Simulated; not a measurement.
**Cl3H2NTi: molecular dynamics**

Aim: follow the molecule's vibrations and see whether its bonds hold. The start is relaxed first. Runs: 150 steps of 0.5 fs at constant energy, with velocities drawn for 1500 K; 150 steps of 0.5 fs at constant energy, with velocities drawn for 300 K.

Method: RKS B3LYP-D4/def2-SVP.

## (1) The structure to begin with

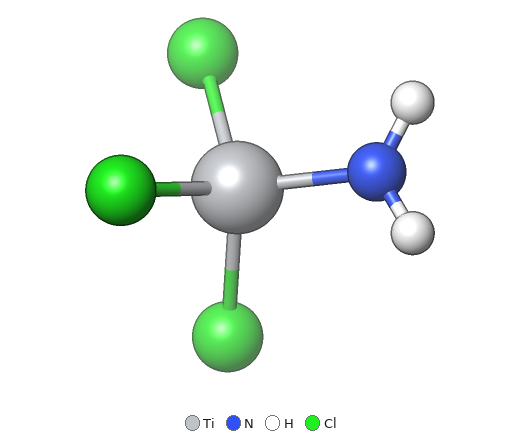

The starting structure, seen from a chosen angle (titanium light grey, nitrogen blue, hydrogen white, chlorine green).

As a file:

```xyz
7

Ti    0.0000    0.0000    0.0000
N     0.0000    0.0000    2.0600
H    -0.8770   -0.2713    2.5900
H     0.8770    0.2713    2.5900
Cl    2.2349    0.0000   -0.7892
Cl   -1.1163    1.9339   -0.7892
Cl   -1.1163   -1.9339   -0.7892
```

## (2) Relaxing the start

Input file input.yaml:

```yaml
crystal:
  periodic: [false, false, false]
  atoms:
    - { symbol: Ti, position_ang: [0.0, 0.0, 0.0] }
    - { symbol: "N", position_ang: [0.0, 0.0, 2.06] }
    - { symbol: H, position_ang: [-0.877, -0.2713, 2.59] }
    - { symbol: H, position_ang: [0.877, 0.2713, 2.59] }
    - { symbol: Cl, position_ang: [2.2349, 0.0, -0.7892] }
    - { symbol: Cl, position_ang: [-1.1163, 1.9339, -0.7892] }
    - { symbol: Cl, position_ang: [-1.1163, -1.9339, -0.7892] }
basis:
  gaussian: { orbitals: def2-SVP }
hamiltonian:
  xc: b3lyp
  dispersion: d4
relax:
  f_tol: 0.02
  max_steps: 40
output:
  orbitals: {}
```

Started as:

```sh
$ dft run input.yaml --threads 2 --pin off --max-ram 3072MiB --backend cpu --events-out ev --progress --plain --runs-dir out
```

Output (excerpt; [...] marks lines left out):

```text
Warning: RAYON_NUM_THREADS=2 ignored (pool sized by the plan → 2); use --threads N
[...]
Functional definition: B3LYP
[...]
1182 factors; integrals over basis functions are off by at most 1.9e-4 eV
[...]
mean field -62196.84003422 eV, -2285.6917127254 hartree, gradient 3.3e-5 eV, S^2 0.000000; 0 other end points of the search recorded, 0 dependent functions left out
[...]
reference -62196.84040298 eV, -2285.6917262769 hartree; 41, 41 occupied and 68, 68 virtual orbitals, 1182 factors
relax step   1: F+E_penalty+E_count = -62197.19234502 eV  Δ(F+E_penalty+E_count) = +0.000e0 eV  max|allowed force component| = 2.813e0 eV/Å  Δτ_max = 0.0000 Å  (33 SCF iters, accepted)
[...]
relax step   5: F+E_penalty+E_count = -62198.48143243 eV  Δ(F+E_penalty+E_count) = +2.538e-8 eV  max|allowed force component| = 2.619e-2 eV/Å  Δτ_max = 0.0095 Å  (28 SCF iters, rejected (line search))
[...]
relax step   6: F+E_penalty+E_count = -62198.48154889 eV  Δ(F+E_penalty+E_count) = -1.164e-4 eV  max|allowed force component| = 1.726e-2 eV/Å  Δτ_max = 0.0046 Å  (29 SCF iters, accepted)
1182 factors; integrals over basis functions are off by at most 5.1e-4 eV
[...]
mean field -62198.07365004 eV, -2285.7370472705 hartree, gradient 9.6e-6 eV, S^2 0.000000; 1 other end points of the search recorded, 0 dependent functions left out
[...]
reference -62198.07401050 eV, -2285.7370605170 hartree; 41, 41 occupied and 68, 68 virtual orbitals, 1182 factors
Total energy: -62198.48190935 eV, -2285.7520505233 hartree
Atom 0 at     0.007950    -0.008467     0.029331 Å, force     0.000557    -0.003151     0.000598 eV/Å
Atom 1 at     0.015312    -0.019302     1.862546 Å, force    -0.000044     0.001955    -0.017265 eV/Å
Atom 2 at    -0.793455    -0.260429     2.435268 Å, force     0.002196    -0.001248     0.009511 eV/Å
Atom 3 at     0.812727     0.257687     2.434308 Å, force    -0.003028     0.000266     0.008725 eV/Å
Atom 4 at     2.102909     0.028001    -0.594627 Å, force    -0.000963     0.000025    -0.001044 eV/Å
Atom 5 at    -1.051362     1.789013    -0.665899 Å, force     0.000729     0.000465    -0.000346 eV/Å
Atom 6 at    -1.091781    -1.786502    -0.628527 Å, force     0.000553     0.001688    -0.000179 eV/Å
Dipole moment:     0.046508    -0.027161     0.652737 e Å
```

Run time: 31 s. Hardware: 2 threads of Arm Neoverse V1, shared host; peak memory 0.29 GiB.

Step by step:

| step | energy from step 1 (eV) | largest force component (eV/Å) |
| --- | --- | --- |
| 1 | 0.0000 | 2.8134 |
| 2 | -1.2339 | 0.6654 |
| 3 | -1.2865 | 0.1578 |
| 4 | -1.2891 | 0.0575 |
| 5x | -1.2891 | 0.0262 |
| 6 | -1.2892 | 0.0173 |

Step 1 is the start. 1 step was tried and not accepted (5; marked x where the table lists them).

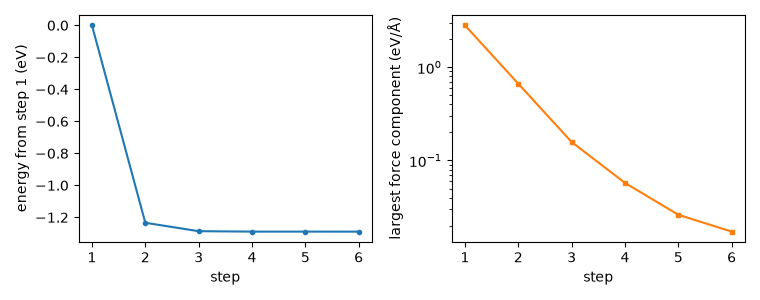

How energy and force went from step to step.

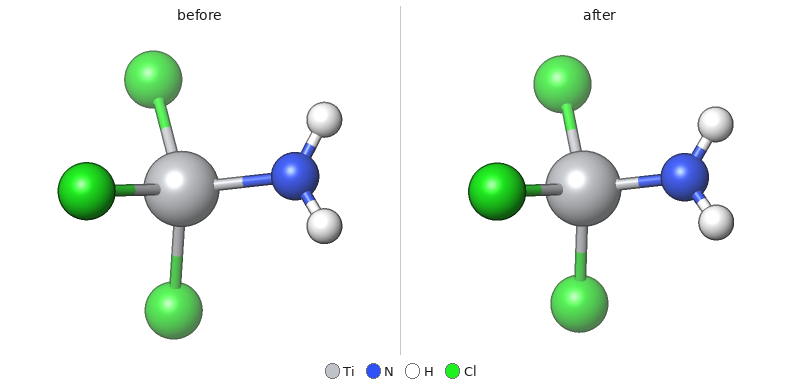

The structure before (left) and after (right), drawn at the same scale.

After: Bond lengths: Ti1–N2 1.833 Å, N2–H3 1.020 Å, N2–H4 1.020 Å, Ti1–Cl5 2.186 Å, Ti1–Cl6 2.199 Å, Ti1–Cl7 2.192 Å. Angles: Ti1–N2–H3 124.0°, Ti1–N2–H4 124.2°, H3–N2–H4 111.7°, N2–Ti1–Cl5 106.4°, N2–Ti1–Cl6 108.8°, N2–Ti1–Cl7 107.3°, Cl5–Ti1–Cl6 111.0°, Cl5–Ti1–Cl7 114.1°, Cl6–Ti1–Cl7 109.1°.

## (3) Run 1

150 steps of 0.5 fs at constant energy, with velocities drawn for 1500 K, from the relaxed start.

Input file input.yaml:

```yaml
crystal:
  periodic: [false, false, false]
  atoms:
    - { symbol: Ti, position_ang: [0.00795, -0.008467, 0.029331] }
    - { symbol: "N", position_ang: [0.015312, -0.019302, 1.862546] }
    - { symbol: H, position_ang: [-0.793455, -0.260429, 2.435268] }
    - { symbol: H, position_ang: [0.812727, 0.257687, 2.434308] }
    - { symbol: Cl, position_ang: [2.102909, 0.028001, -0.594627] }
    - { symbol: Cl, position_ang: [-1.051362, 1.789013, -0.665899] }
    - { symbol: Cl, position_ang: [-1.091781, -1.786502, -0.628527] }
basis:
  gaussian: { orbitals: def2-SVP }
hamiltonian:
  xc: b3lyp
  dispersion: d4
md:
  timestep: 0.5
  n_steps: 150
  ensemble: nve
  temperature: 1500.0
  initial_velocities: maxwell_boltzmann
  seed: 354735
```

Started as:

```sh
$ dft run input.yaml --threads 2 --pin off --max-ram 3072MiB --backend cpu --events-out ev --progress --plain --runs-dir out
```

Output (excerpt; [...] marks lines left out):

```text
Warning: RAYON_NUM_THREADS=2 ignored (pool sized by the plan → 2); use --threads N
[...]
[... 1 set-up line as earlier in the session ...]
[...]
1184 factors; integrals over basis functions are off by at most 2.9e-4 eV
[...]
mean field -62198.07364809 eV, -2285.7370471987 hartree, gradient 1.1e-5 eV, S^2 0.000000; 0 other end points of the search recorded, 0 dependent functions left out
[...]
reference -62198.07400841 eV, -2285.7370604404 hartree; 41, 41 occupied and 68, 68 virtual orbitals, 1184 factors
md step     0: t =     0.00 fs  T =  1500.0 K  F+E_penalty+E_count = -62198.48154694 eV  E_kin = 0.969450 eV  conserved = -62197.51209695 eV  (31 SCF iters)
[...]
md step    19: t =     9.50 fs  T =   731.7 K  F+E_penalty+E_count = -62197.98449742 eV  E_kin = 0.472866 eV  conserved = -62197.51163175 eV  (36 SCF iters, 3 dispersion substeps)
[...]
md step    38: t =    19.00 fs  T =   591.0 K  F+E_penalty+E_count = -62197.89320822 eV  E_kin = 0.381932 eV  conserved = -62197.51127575 eV  (36 SCF iters, 3 dispersion substeps)
[...]
md step    57: t =    28.50 fs  T =  1046.6 K  F+E_penalty+E_count = -62198.18828256 eV  E_kin = 0.676424 eV  conserved = -62197.51185815 eV  (35 SCF iters, 3 dispersion substeps)
[...]
md step    74: t =    37.00 fs  T =   992.1 K  F+E_penalty+E_count = -62198.15265371 eV  E_kin = 0.641177 eV  conserved = -62197.51147686 eV  (35 SCF iters, 3 dispersion substeps)
md step    75: t =    37.50 fs  T =  1007.4 K  F+E_penalty+E_count = -62198.16298701 eV  E_kin = 0.651058 eV  conserved = -62197.51192853 eV  (35 SCF iters, 3 dispersion substeps)
```

## (4) The output, continued: dynamics from the start

Output, continued (excerpt; [...] marks lines left out):

```text
md step    76: t =    38.00 fs  T =   987.4 K  F+E_penalty+E_count = -62198.15002021 eV  E_kin = 0.638155 eV  conserved = -62197.51186552 eV  (35 SCF iters, 3 dispersion substeps)
[...]
md step    94: t =    47.00 fs  T =   555.6 K  F+E_penalty+E_count = -62197.86991091 eV  E_kin = 0.359087 eV  conserved = -62197.51082421 eV  (36 SCF iters, 3 dispersion substeps)
[...]
md step   112: t =    56.00 fs  T =   630.8 K  F+E_penalty+E_count = -62197.91739645 eV  E_kin = 0.407679 eV  conserved = -62197.50971739 eV  (35 SCF iters, 3 dispersion substeps)
[...]
md step   130: t =    65.00 fs  T =   907.4 K  F+E_penalty+E_count = -62198.09592823 eV  E_kin = 0.586426 eV  conserved = -62197.50950253 eV  (35 SCF iters, 3 dispersion substeps)
[...]
md step   150: t =    75.00 fs  T =   563.7 K  F+E_penalty+E_count = -62197.87394039 eV  E_kin = 0.364296 eV  conserved = -62197.50964463 eV  (33 SCF iters, 3 dispersion substeps)
Total energy: -62197.87429856 eV, -2285.7297212386 hartree
Atom 0 at    -0.091143    -0.024436     0.068020 Å, force     2.101517    -1.287243    -1.645634 eV/Å
Atom 1 at    -0.085586    -0.027652     1.836530 Å, force    -1.735730    -0.392330     3.206629 eV/Å
Atom 2 at    -0.265523     0.993803     1.879490 Å, force     0.187678    -0.059808     0.788525 eV/Å
Atom 3 at    -0.590484    -0.511894     2.669790 Å, force     1.339034     1.003619    -1.878720 eV/Å
Atom 4 at     2.024609     0.089694    -0.691681 Å, force    -0.438885    -0.179230     0.299673 eV/Å
Atom 5 at    -0.876848     1.807497    -0.627406 Å, force    -1.006456     1.447449    -0.507137 eV/Å
Atom 6 at    -0.989439    -1.855599    -0.602819 Å, force    -0.447159    -0.532456    -0.263336 eV/Å
Dipole moment:    -0.428353     0.086185     0.660872 e Å
```

Run time: 11 min. Hardware: 2 threads of Arm Neoverse V1, shared host; peak memory 0.29 GiB.

## (5) Frames and traces

One step in 8; energies are changes from step 0:

| time (fs) | T (K) | potential energy change (meV/atom) | total energy change (meV/atom) |
| --- | --- | --- | --- |
| 0.0 | 1500 | 0.0 | 0.00 |
| 4.0 | 1246 | 23.5 | 0.07 |
| 8.0 | 787 | 66.1 | 0.30 |
| 12.0 | 472 | 95.2 | 0.36 |
| 16.0 | 356 | 106.0 | 0.38 |
| 20.0 | 602 | 83.3 | 0.34 |
| 24.0 | 890 | 56.5 | 0.21 |
| 28.0 | 1052 | 41.4 | 0.04 |
| 32.0 | 953 | 50.6 | 0.07 |
| 36.0 | 899 | 55.8 | 0.27 |
| 40.0 | 795 | 65.5 | 0.41 |
| 44.0 | 574 | 85.9 | 0.35 |
| 48.0 | 556 | 87.3 | 0.10 |
| 52.0 | 575 | 85.5 | 0.09 |
| 56.0 | 631 | 80.6 | 0.34 |
| 60.0 | 993 | 47.2 | 0.39 |
| 64.0 | 938 | 52.2 | 0.35 |
| 68.0 | 1033 | 43.2 | 0.05 |
| 72.0 | 830 | 62.0 | 0.09 |
| 75.0 | 564 | 86.8 | 0.35 |

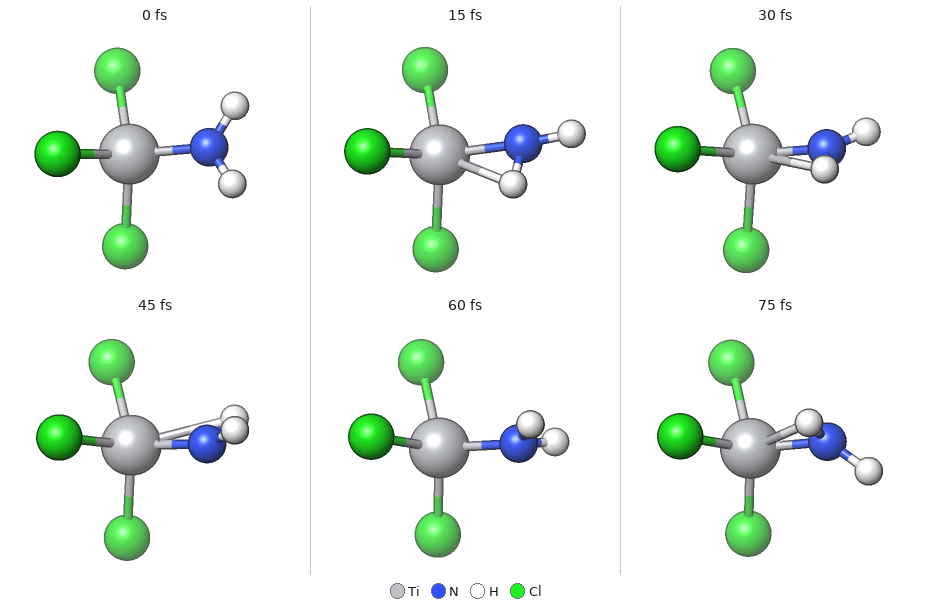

Six frames of the run, seen from a chosen angle. Sticks join atoms within a bonding distance in each frame.

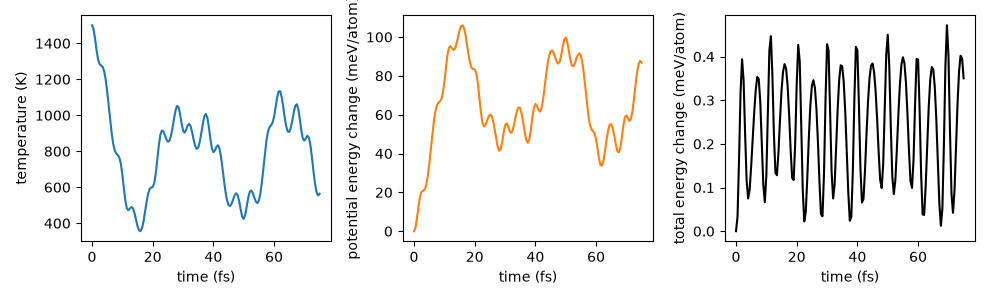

Traces against time; each panel has its own scale.

(Continued in part 2 of 2.)
